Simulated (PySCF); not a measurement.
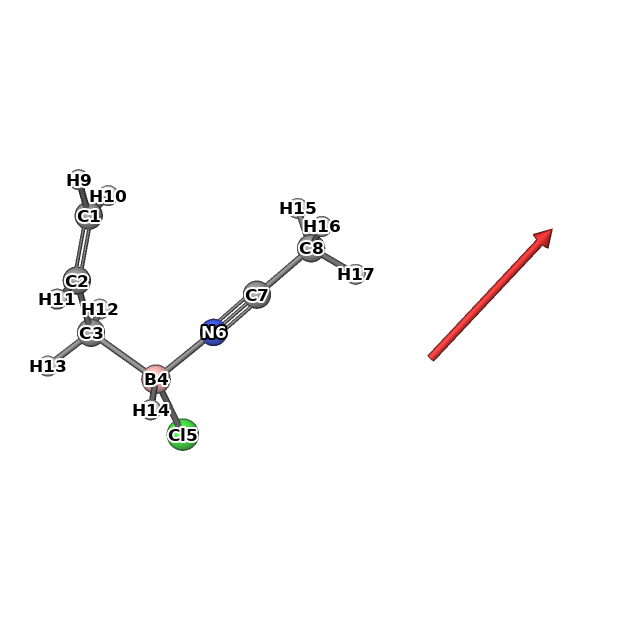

The arrow beside the molecule shows the direction of the dipole moment, from the negative to the positive end (its length means nothing). The geometry was computed by an optimisation with GFN2-xTB. No frequency run is at hand to confirm it as a minimum. Method: PBE0/def2-SVPD, gas phase (PySCF 2.14.0).

Question: How large is the dipole moment?

Answer: 7.60 D; it points from the side of H13 to the side of H16 (the outermost atoms at the two ends).

The geometry is semi-empirical. Around B such bond lengths and angles can be off by a tenth of an ångström or more and by several degrees, and values that hang on the shape move with them.

Cost: the TDDFT PBE0/def2-SVPD run behind this (17 atoms in its input) took 45 s of wall time on one thread of Arm Neoverse V1, with a peak memory of 0.93 GiB. The host was shared, so the time is rough.
